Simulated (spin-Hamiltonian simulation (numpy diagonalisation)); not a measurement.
# Two EPR spectra of VO²⁺

Both are simulated powder spectra of the vanadyl ion VO²⁺ at 9.8 GHz, from spin Hamiltonians that differ in one respect. Spectrum 1 has spin S = 1/2; g = 1.9807, 1.9813 and 1.9390 along x, y and z; A⊥(⁵¹V) = −188 MHz and A∥(⁵¹V) = −461 MHz.

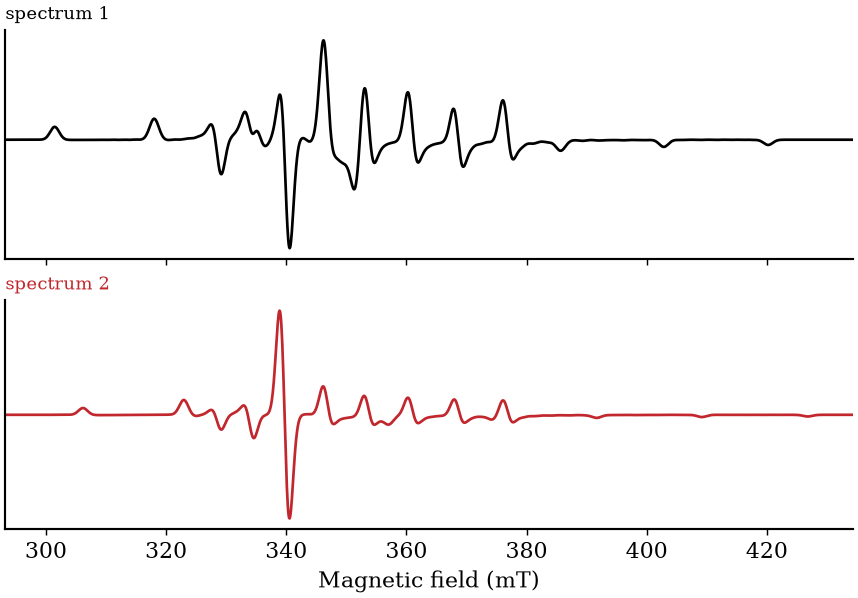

**Which parameter differs in spectrum 2?**

g along z went from 1.9390 to 1.9090. For crystallites with that axis along the field, this moves the resonance from 361.1 to 366.8 mT (hyperfine splitting left out). Signals of the other axes stay where they were.
